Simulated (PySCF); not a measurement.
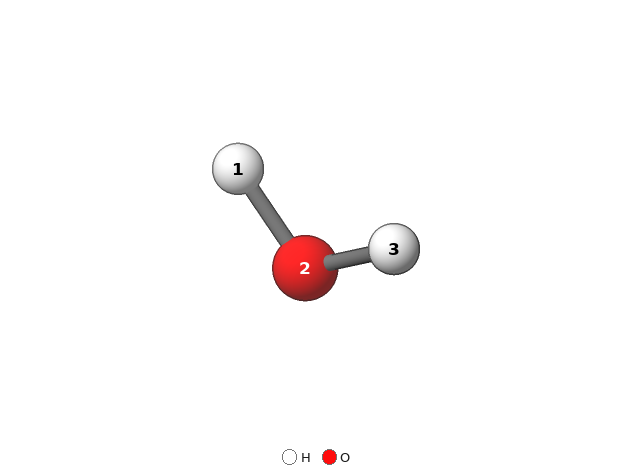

Atoms carry their numbers in the input. Computed geometry: PBE0-D4/def2-TZVP optimisation. No frequency run is at hand to confirm it as a minimum.

What is the geometry at O2?

O2 has 2 neighbours (H1 at 0.96, H3 at 0.96 Å); the arrangement is bent.

The PBE0-D4/def2-TZVP relaxation behind this (3 atoms in its input) took 4.1 s of wall time on 4 threads of Intel Xeon at 2.5 GHz. The host was shared with other jobs.
